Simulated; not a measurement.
## MoHS2: single-point calculation

System: MoHS2 (slab, 4 atoms in the cell).
Method: DFT PBE+D3(BJ), scalar-relativistic, plane waves, PAW, PAW set soft_1, spin-polarised.

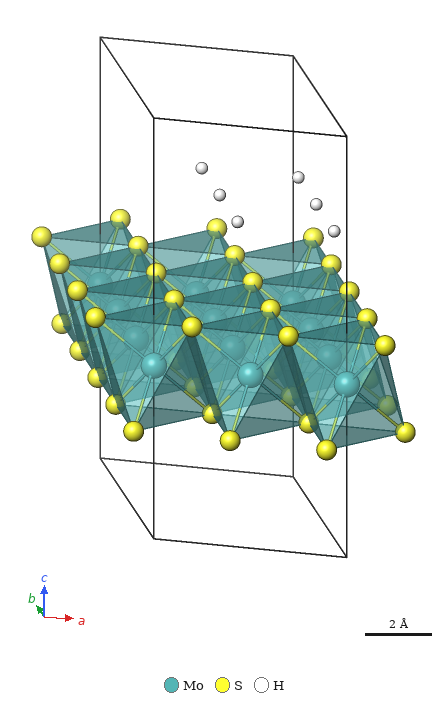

**Figure 1.** The input geometry (polyhedral view of the 2 × 3 repeat of the cell, with the vacuum cut short, seen slightly off an axis; polyhedra are completed across the faces of the cell).

### Input
```yaml
crystal:
  lattice:
    - [3.1348192647, 0.0, 0.0]
    - [-1.5674096324, 2.7148331195, 0.0]
    - [0.0, 0.0, 20.2189729337]
  atoms:
    - { symbol: Mo, position: [0.0, 0.0, 0.2774367662] }
    - { symbol: S, position: [0.3333333333, 0.6666666667, 0.3570395468] }
    - { symbol: S, position: [0.6666666667, 0.3333333333, 0.1978339856] }
    - { symbol: H, position: [0.8888888889, 0.1111111111, 0.5108554706], spin: 1.0 }
basis:
  ecutwfc: 420
kpoints:
  mp_grid: { grid: [9, 9, 1] }
hamiltonian:
  xc: pbe
  pseudopotentials: { kind: paw, paw: { folder: soft_1 } }
  dispersion: d3bj
scf:
  occupations: { method: gaussian, width: 0.1 }
output:
  forces: true
  eigenvalues: true
  populations: true
  write_density: true
  write_potential: true
  elf: true
  volumetric_format: npy
magnetization:
  spin_polarized: true
efield:
  axis: 3
  dipole_correction: true
  ramp_width: 0.04
```

Run on 1 thread of Arm Neoverse V1, 24 GiB of memory available, shared host.

Run as:
```bash
dft run input.yaml --threads 1 --pin off --max-ram 3072MiB --backend cpu --events-out ev --progress --plain --runs-dir out
```

### What the program printed
```
Engine: dft, aarch64-unknown-linux-gnu
Pseudopotentials: kind: paw
Pseudopotential: Mo, paw, valence charge 14, recommended cutoff 420 eV (normal), [file]
Pseudopotential: S, paw, valence charge 6, recommended cutoff 420 eV (normal), [file]
Pseudopotential: H, paw, valence charge 1, recommended cutoff 420 eV (normal), [file]
Functional definition: PBE
  parameter kappa = 0.804
  parameter beta = 0.06672455060314922
  exchange = pbe_x(kappa = kappa, mu = beta*pi^2/3)
  correlation = pbe_c(beta = beta)
Crystal: 4 atoms, lattice volume = 172.074 Å³
Basis set: ecut = 420 eV, 3331 PW (Γ), exchange–correlation on 48×48×288 points (8 copies of the dense FFT grid, shifted against one another)
Bands: 18, of which v1, the nominal top of the filled ones, is band 14 counted from 1 (13 counted from 0)
Symmetry: 2 space group operations
k-points: 25 of 81 (time reversal used)
Non-local potential: Mo, projectors of the file, l = 0: 3, l = 1: 2, l = 2: 2, l = 3: 1
Non-local potential: S, projectors of the file, l = 0: 2, l = 1: 2, l = 2: 1
Non-local potential: H, projectors of the file, l = 0: 2, l = 1: 1
PAW form: soft (Blöchl's): semilocal exchange-correlation on the pseudo side does not see the compensation charge
PAW one-centre angular grid: Mo, 590 points (default); XC on 64 Gauss nodes
PAW one-centre angular grid: S, 110 points (default); XC on 64 Gauss nodes
PAW one-centre angular grid: H, 110 points (default); XC on 64 Gauss nodes
Starting moments: Σ|m| = 1 μB on 1 of 4 sites
Initial wavefunctions: pseudopotential atomic-orbital guess
Functional: x = pbe(κ = 0.804, μ = 0.2195149727645171), c = pbe(β = 0.06672455060314922)
SCF iter   1: F=—  HF=-6778.112047 eV  |F-HF|=—  |Δ(HF+E_count)|=         —  Δρ=2.58e-2 (↑2.58e-2 ↓2.53e-2)  dr2=7.57e0  dr2_m=1.01e-2  M=0.979 μB ∫|m|=0.996 μB  β_m=1.00  ethr=3.10e-3  p=-0.000 e·Å  D=-5.87e-7 V/Å  ΔV_dip=0.00 eV  dr2_dipole=5.71e-4  V_vac-E_F(+/−)=5.50/5.50 eV  ⟨swp⟩=11.3  Hψ=7085  notcnv=0
efield: sawtooth ramp at fractional position 0.8343 (placed from the atoms, in the widest stretch of the axis that holds none; the zero of the levels goes with the place), width 0.0400; the density the first Hamiltonian is built on has a dipole p = -0.000 e·Å; the dipole correction subtracts the counter field D = -5.87e-7 V/Å, which shifts the + side's vacuum level by +0.00 eV against the − side's; the planar-averaged density in the ramp window peaks in size at 2.5e-6 e/Å³
preconditioner: auto → LDOS  [metal: Δε(μ)=0.016 eV  Ē_g=8.566 eV  σ=0.100 eV  W_gap=0.09  n_scr=12 (ndim 8)  ℏωp=12.3 eV  f_vac=0.540  D(μ)=1.93/eV (n_scr^D=8)]
spin=Collinear: LDOS preconditioning applied to the charge; magnetization (m = ρ↑ − ρ↓) channel mixes plain (no charge-response kernel on spin).
SCF iter   2: F=—  HF=-6777.172892 eV  |F-HF|=—  |Δ(HF+E_count)|=   9.39e-1  Δρ=1.70e-2 (↑1.70e-2 ↓1.68e-2)  dr2=3.49e0  dr2_m=3.07e-3  M=0.985 μB ∫|m|=1.000 μB  β_m=1.00  ethr=3.10e-3  p=-0.004 e·Å  D=-3.87e-3 V/Å  ΔV_dip=0.08 eV  dr2_dipole=1.74e-5  V_vac-E_F(+/−)=5.34/5.27 eV  ⟨swp⟩=3.1  Hψ=2004  notcnv=0  defer=14  κ⁻¹=1.0e0(r=1)
SCF iter   3: F=—  HF=-6776.606103 eV  |F-HF|=—  |Δ(HF+E_count)|=   5.67e-1  Δρ=5.65e-3 (↑5.65e-3 ↓5.58e-3)  dr2=1.39e-1  dr2_m=6.83e-5  M=0.993 μB ∫|m|=1.003 μB  β_m=1.00  ethr=3.10e-3  p=-0.001 e·Å  D=-1.45e-3 V/Å  ΔV_dip=0.03 eV  dr2_dipole=1.56e-5  V_vac-E_F(+/−)=5.03/5.00 eV  ⟨swp⟩=3.3  Hψ=2123  notcnv=0  defer=14  κ⁻¹=9.3e-3(r=2)
SCF iter   4: F=—  HF=-6776.604933 eV  |F-HF|=—  |Δ(HF+E_count)|=   1.17e-3  Δρ=2.91e-3 (↑2.91e-3 ↓2.88e-3)  dr2=6.57e-2  dr2_m=5.34e-5  M=0.995 μB ∫|m|=1.003 μB  β_m=1.00  ethr=5.15e-4  p=-0.001 e·Å  D=-8.62e-4 V/Å  ΔV_dip=0.02 eV  dr2_dipole=2.55e-6  V_vac-E_F(+/−)=5.21/5.19 eV  ⟨swp⟩=3.1  Hψ=2167  notcnv=0  defer=13  κ⁻¹=8.1e-4(r=3)
SCF iter   5: F=—  HF=-6776.602795 eV  |F-HF|=—  |Δ(HF+E_count)|=   2.14e-3  Δρ=1.25e-3 (↑1.25e-3 ↓1.24e-3)  dr2=1.30e-2  dr2_m=1.95e-6  M=0.994 μB ∫|m|=1.002 μB  β_m=1.00  ethr=2.43e-4  p=0.000 e·Å  D=3.58e-4 V/Å  ΔV_dip=-0.01 eV  dr2_dipole=3.79e-7  V_vac-E_F(+/−)=5.13/5.14 eV  ⟨swp⟩=2.7  Hψ=1528  notcnv=0  defer=13  κ⁻¹=1.9e-4(r=4)
SCF iter   6: F=—  HF=-6776.603555 eV  |F-HF|=—  |Δ(HF+E_count)|=   7.60e-4  Δρ=2.18e-4 (↑2.12e-4 ↓2.18e-4)  dr2=4.63e-4  dr2_m=3.42e-7  M=0.994 μB ∫|m|=1.003 μB  β_m=1.20  ethr=4.80e-5  p=-0.000 e·Å  D=-1.20e-4 V/Å  ΔV_dip=0.00 eV  dr2_dipole=5.65e-7  V_vac-E_F(+/−)=5.15/5.15 eV  ⟨swp⟩=2.7  Hψ=1368  notcnv=0  defer=12
Mixer restart at iter 6: flushing history
spin-set hold released at iteration 6 (site moments contracting): the magnetisation degrees of freedom join the quasi-Newton model from the next iteration; the mixer history was flushed
SCF iter   7: F=—  HF=-6776.603855 eV  |F-HF|=—  |Δ(HF+E_count)|=   3.00e-4  Δρ=1.28e-4 (↑1.28e-4 ↓1.27e-4)  dr2=7.61e-5  dr2_m=1.24e-8  M=0.995 μB ∫|m|=1.003 μB  β_m=0.42  ethr=1.71e-6  p=-0.000 e·Å  D=-1.49e-4 V/Å  ΔV_dip=0.00 eV  dr2_dipole=3.92e-11  V_vac-E_F(+/−)=5.15/5.15 eV  ⟨swp⟩=1.9  Hψ=1124  notcnv=0  defer=12
density mixer auto → msr1: a metal under ldos (density of states about μ 0.76 of a free-electron gas's, 12 screened modes)
SCF iter   8: F=—  HF=-6776.604440 eV  |F-HF|=—  |Δ(HF+E_count)|=   5.85e-4  Δρ=5.47e-5 (↑5.47e-5 ↓5.42e-5)  dr2=6.94e-6  dr2_m=4.64e-8  M=0.995 μB ∫|m|=1.003 μB  β_m=0.59  ethr=2.82e-7  p=0.000 e·Å  D=5.35e-5 V/Å  ΔV_dip=-0.00 eV  dr2_dipole=6.65e-9  V_vac-E_F(+/−)=5.15/5.15 eV  ⟨swp⟩=2.1  Hψ=1227  notcnv=0  defer=12
SCF iter   9: F=—  HF=-6776.605017 eV  |F-HF|=—  |Δ(HF+E_count)|=   5.77e-4  Δρ=8.81e-6 (↑6.40e-6 ↓8.81e-6)  dr2=4.24e-7  dr2_m=4.52e-8  M=0.994 μB ∫|m|=1.003 μB  β_m=0.80  ethr=2.57e-8  p=0.000 e·Å  D=4.43e-5 V/Å  ΔV_dip=-0.00 eV  dr2_dipole=7.68e-8  V_vac-E_F(+/−)=5.15/5.15 eV  ⟨swp⟩=3.0  Hψ=1806  notcnv=0  defer=12
SCF iter  10: F=—  HF=-6776.605036 eV  |F-HF|=—  |Δ(HF+E_count)|=   1.86e-5  Δρ=3.99e-6 (↑3.99e-6 ↓3.47e-6)  dr2=9.03e-8  dr2_m=1.14e-8  M=0.994 μB ∫|m|=1.003 μB  β_m=0.84  ethr=3.70e-10  p=-0.000 e·Å  D=-1.89e-4 V/Å  ΔV_dip=0.00 eV  dr2_dipole=1.09e-8  V_vac-E_F(+/−)=5.16/5.15 eV  ⟨swp⟩=18.0  Hψ=9182  notcnv=0
iter 11 met the thresholds in force, and the SCF goes on: an eigenvalue changes by 4.70 meV, over its tolerance of 0.50 meV (output.eigenvalues, Limitations)
SCF iter  11: F=-6776.605037 eV  HF=-6776.605037 eV  |F-HF|=3.10e-8  |Δ(HF+E_count)|=   1.57e-6  Δρ=1.74e-6 (↑1.74e-6 ↓1.43e-6)  dr2=2.71e-8  dr2_m=1.10e-9  M=0.994 μB ∫|m|=1.003 μB  β_m=0.78  ethr=3.34e-10  p=-0.000 e·Å  D=-2.88e-4 V/Å  ΔV_dip=0.01 eV  dr2_dipole=5.94e-11  V_vac-E_F(+/−)=5.16/5.15 eV  ⟨swp⟩=14.4  Hψ=7564  notcnv=0
iter 12 met the thresholds in force, and the SCF goes on: an eigenvalue changes by 1.14 meV, over its tolerance of 0.50 meV (output.eigenvalues, Limitations)
SCF iter  12: F=-6776.605037 eV  HF=-6776.605037 eV  |F-HF|=4.54e-9  |Δ(HF+E_count)|=   5.71e-8  Δρ=4.68e-7 (↑4.60e-7 ↓4.68e-7)  dr2=1.67e-9  dr2_m=1.40e-10  M=0.994 μB ∫|m|=1.003 μB  β_m=1.00  ethr=1.00e-10  p=-0.000 e·Å  D=-2.95e-4 V/Å  ΔV_dip=0.01 eV  dr2_dipole=1.16e-10  V_vac-E_F(+/−)=5.16/5.15 eV  ⟨swp⟩=8.8  Hψ=6692  notcnv=0
Mixer restart at iter 12: flushing history
SCF iter  13: F=-6776.605037 eV  HF=-6776.605037 eV  |F-HF|=4.42e-9  |Δ(HF+E_count)|=   7.39e-9  Δρ=4.29e-7 (↑4.25e-7 ↓4.29e-7)  dr2=4.47e-9  dr2_m=1.18e-11  M=0.994 μB ∫|m|=1.003 μB  ethr=6.18e-12  p=-0.000 e·Å  D=-3.10e-4 V/Å  ΔV_dip=0.01 eV  dr2_dipole=6.40e-10  V_vac-E_F(+/−)=5.16/5.15 eV  ⟨swp⟩=7.2  Hψ=6206  notcnv=0
SCF 1 converged in 13 iterations: F = -6776.605037 eV  dr2 = 4.47e-9
  greatest PAW one-centre occupation: 0.999 electrons in one spin orbital (limit 2), on the Mo atom at site 0 (counted from 0), in its partial waves of l = 0
```

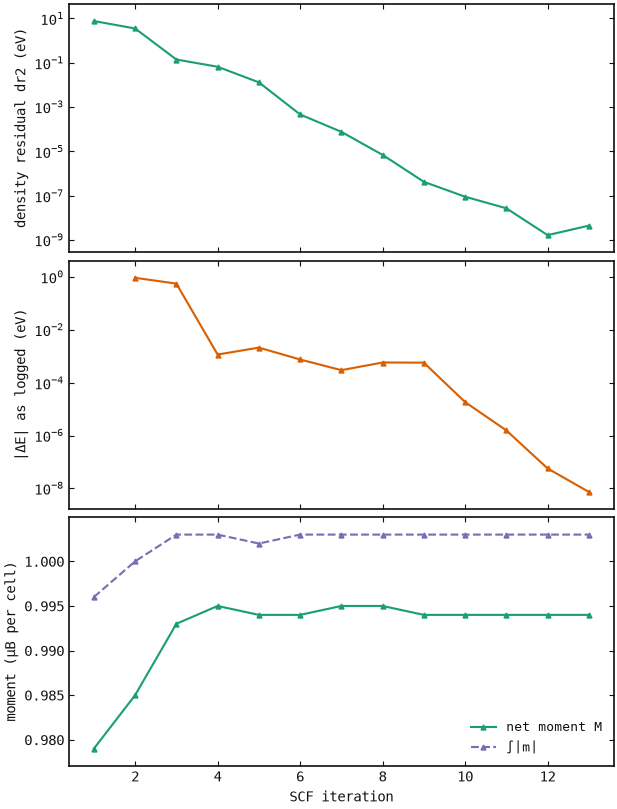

**Figure 2.** Convergence of the self-consistent field: density residual dr2, size of the energy change and magnetic moment against the SCF iteration. The residual comes down, with one marked jump up, by a factor of about 2.5, at step 13. The net moment stays at 1.0 μB per cell.

```
WARN: The output density's exchange-correlation potential varies sharply where the density is thin. Do not read a vacuum level from v_tot or v_xc, or from such a field of the output density. On a cell that repeats whose density bears no net charge and no dipole along the vacuum's axis use v_es (v_loc + v_h of the components); under efield.dipole_correction with no amplitude use v_es + v_field, which holds any external_charges[].barrier, or the levels of the report's work_function block, which leave it out; under a non-zero efield.amplitude the vacuum is tilted and has no level; on a cell that repeats and bears such a dipole with no correction it is tilted too, and efield.dipole_correction with no amplitude gives each side of its ramp a level where efield: is served; in a cell that repeats whose density bears a net charge (total_charge, or a fill off its count) it is curved and has none; of a slab under crystal.periodic whose density bears no net charge use v_es, which has a level on each side, short of where the two are joined; of another it falls or rises all the way out and has none; of a slab beside external_charges read slab_vacuum_level instead, which it has where they leave it neutral. The grid or the basis barely resolves most such structure, and the values can differ between equally converged runs; as a rule a tighter scf.convergence.dr2_threshold does not remove it. Where the density itself ripples (under the LDA too) a higher basis.ecutwfc lessens it. The files hold the spikes' plane waves up to the density's cutoff. Files: v_tot_of_output_density and the like, and their columns of v_z.tsv (output.write_potential); v_xc_of_output_density and the like, and their columns of v_comp_z.tsv (output.write_potential_components). Measured: with its Gaussian average of σ = 0.25 Å subtracted twice, the exchange-correlation potential is over 0.1 eV at 117 of the grid points where the equally averaged density (valence and model cores) is under 1e-3 e/Å³, and 0.196 eV at the most among them, at an averaged density of 7.1e-4 e/Å³. The input density's (outcome.potential() and, of a run that writes arrays, v_tot and v_xc) is over 0.1 eV, so measured, at 117 points of its own thin density, 0.196 eV at the most. See output.write_potential in the manual, Limitations
SCF converged after 13 iterations
an eigenvalue changed by more than its tolerance at an iteration that met the thresholds in force, so the SCF went on 2 times, its first undamped step at iteration 12: the last check found none over its tolerance
Magnetization: 0.9945 μB (13.9972 up, 13.0028 down)
Absolute magnetization: 1.0029 μB (∫|ρ↑−ρ↓|, with the PAW one-centre terms)
Spin contamination: 0.0220 ħ² per cell (⟨S²⟩ above its minimum at these occupations)
Per-site moments (μB) at R_I (Å): [(0.0033877673443026973, 0.9990801059115373), (0.00633392151363532, 0.9990801059115373), (-0.0009066843174970492, 0.9990801059115377), (0.8955427305010797, 1.2931129466773463)]
Free energy (F): -6776.605037 eV
Harris-Foulkes:  -6776.605037 eV  (|F-HF|=4.42e-9)
Internal energy: -6776.600485 eV  (E = F + TS)
E sigma→0 (E₀):  -6776.602761 eV
Entropy (-TS):   -0.004552 eV (-1.138 meV/atom)
Fermi energy:    0.041442 eV
Dipole field:    D = -0.000273 V/Å  (p = -0.000260 e·Å, saw-weighted, corrected)
Work function:   Φ+ = 5.1577 eV   Φ− = 5.1522 eV
Levels:          The Fermi level and band energies are counted from a zero that moves with the ramp; work functions are not
--- Per-component energies (eV) ---
  E_band       = -443.420654
  E_kinetic    = 645.595438
  E_local      = -16437.664251  (includes V_loc(G=0)·N_el)
  E_nonlocal   = 217.731975
  E_hartree    = 7852.656544
  E_xc         = -361.834099
  E_vxc        = -395.163464  (∫ρ·V_xc dr)
  E_paw        = -4429.166093  (= ΣΔE_a)
  E_vpaw       = -179.224881  (= ΣTr[D̂ρ^β])
  E_aug_tail   = -0.000680  (compensation charges beyond the density's cutoff)
  E_efield     = 0.000000  (sawtooth field / dipole correction)
  E_vefield    = -0.010191  (∫n·V_field dr)
  E_ewald      = 5737.099873
  E_disp       = -1.019193  (pairwise vdW)
  E_smearing   = -0.004552  (= −TS)
  E_closure    = 0.000000  (closes the sum)
  Σ components = -6776.605037   (vs F -6776.605037, Δ=0.00e0)
--- Forces (eV/Å), atoms counted from 1 ---
  atom   1  Mo    -0.00040707     0.00023502     0.01885871
  atom   2  S     -0.00120247     0.00069425    -0.00315923
  atom   3  S     -0.00010283     0.00005937     0.02876691
  atom   4  H      0.00171232    -0.00098861    -0.04450410
  max |Σ_I F_I| component: 3.77e-5 eV/Å
--- Band table (eV; the first three rows and the last of 50) ---
  k-point 0 ↑: bands = ["-61.6519", "-35.7251", "-35.5867", "-35.5867", "-14.8648", "-13.7504", "-6.3907", "-3.7118", "-3.5894", "-3.5892", "-2.7919", "-0.9703", "-0.7330", "-0.7329", "0.0634", "0.0635", "3.3406", "3.3409"]
  k-point 1 ↑: bands = ["-61.6466", "-35.7151", "-35.6375", "-35.5983", "-14.6648", "-13.6770", "-6.1325", "-4.3705", "-3.4820", "-3.4187", "-2.3997", "-1.7489", "-1.2827", "-0.9525", "0.2941", "0.5622", "2.7917", "3.2566"]
  k-point 2 ↑: bands = ["-61.6332", "-35.7647", "-35.6895", "-35.6276", "-14.1193", "-13.4730", "-5.5556", "-5.0030", "-3.7452", "-3.3834", "-2.9901", "-2.1319", "-1.7106", "-1.2733", "0.5527", "0.9507", "2.5717", "3.2538"]
  k-point 24 ↓: bands = ["-61.6052", "-35.9939", "-35.6793", "-35.6382", "-13.2384", "-12.5354", "-6.7810", "-5.3987", "-4.6240", "-3.8098", "-2.8405", "-2.0739", "-1.3937", "1.3644", "1.8453", "3.4945", "4.1049", "5.1204"]
--- Löwdin populations: 4 sites ---
  site symbol       q [e]    m [muB]
     0     Mo     13.6883     0.0051
     1      S      6.0558     0.0005
     2      S      6.0571    -0.0012
     3      H      1.0002     0.9881
  spilling = 0.007357 (of n_electrons = 27.000000)
```

### File populations.tsv
```
# site	symbol	l	j	q_up	q_dn
# orbitals = lowdin
# n_electrons = 27.000000
# spilling = 0.007357
0	Mo	0_4S	-	0.977718	0.977703
0	Mo	0_5S	-	0.270112	0.269465
0	Mo	1_4P	-	2.997941	2.997908
0	Mo	2_4D	-	2.600882	2.596528
1	S	0_3S	-	0.886774	0.884063
1	S	1_3P	-	2.141374	2.143583
2	S	0_3S	-	0.885309	0.885199
2	S	1_3P	-	2.142638	2.143959
3	H	0_1S	-	0.994171	0.006032
```

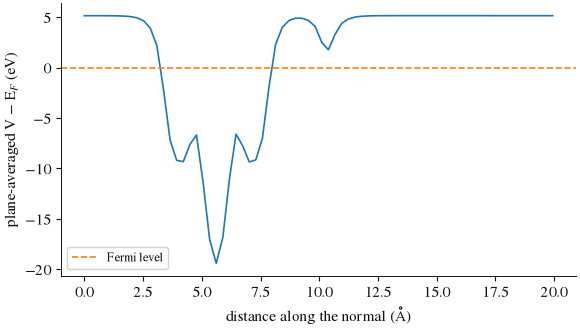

**Figure 3.** Plane average of the electrostatic potential energy of an electron across the cell, from the Fermi level. The vacuum level lies 5.16 eV above the Fermi level.

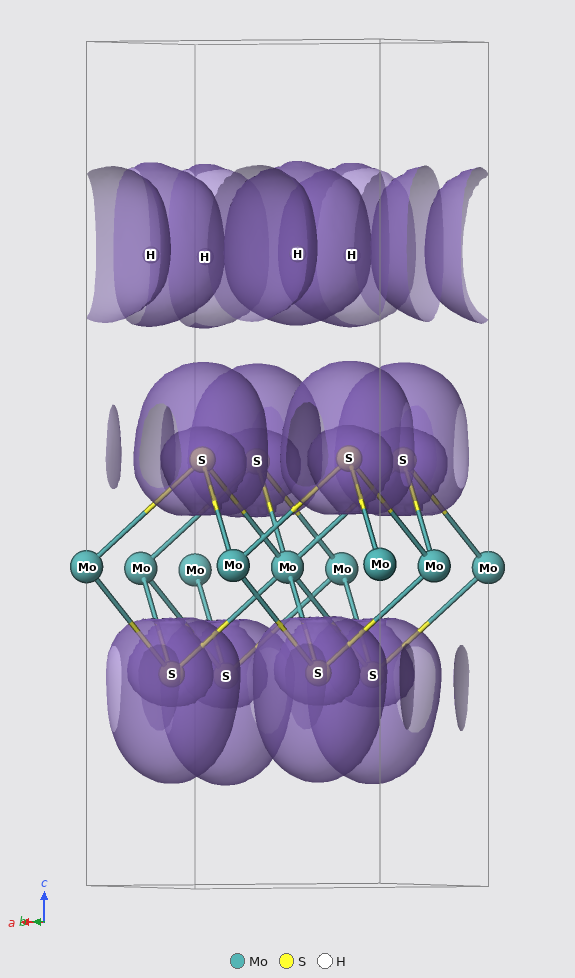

**Figure 4.** Isosurface of the ELF at 0.75 (purple), seen at an oblique angle. Core shells and regions of very low density are left out. Sticks mark near contacts. Counts are for one cell; the picture repeats the cell along the surface. Along the contacts the grid gives the following. Mo–S (2.42 Å): the ELF is about 0.40 at the midpoint. In a PAW calculation such maps are meaningful between the atoms, not at the nuclei.

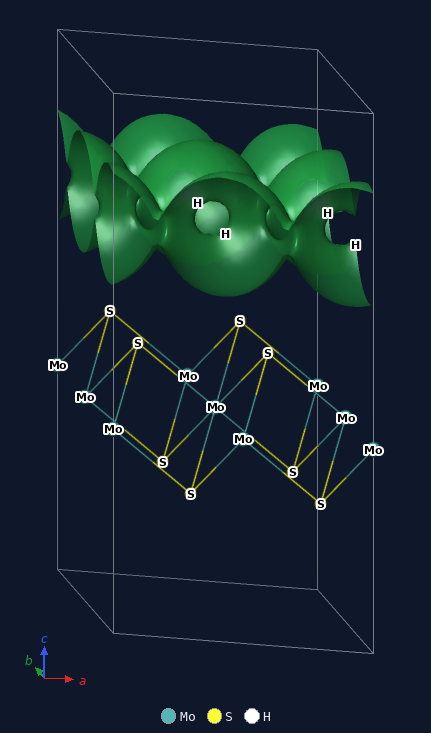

**Figure 5.** Isosurface of the spin density at +0.01 e/Å³ (green), seen slightly off an axis. Sticks mark near contacts. The spin density sits on H: +0.9 μB in one cell of 4 atoms: a single local moment. The cell of the calculation (4 atoms) carries 1.0 μB net.

### Key numbers

```tsv
quantity	value
outcome	converged
electrons treated	27
free energy	−6776.6050 eV
work function, top face	5.16 eV
work function, bottom face	5.15 eV
Fermi energy	0.041 eV
gap on the k-point mesh	none (metallic)
net moment of the cell	0.99 μB
integrated absolute moment	1.00 μB
work function (upper face)	5.16 eV
largest force (length of the vector)	0.045 eV/Å
wall time	38 s
peak memory	0.44 GiB
```

### Notes

Warnings of the run: the exchange-correlation potential is rough where the density is thin.
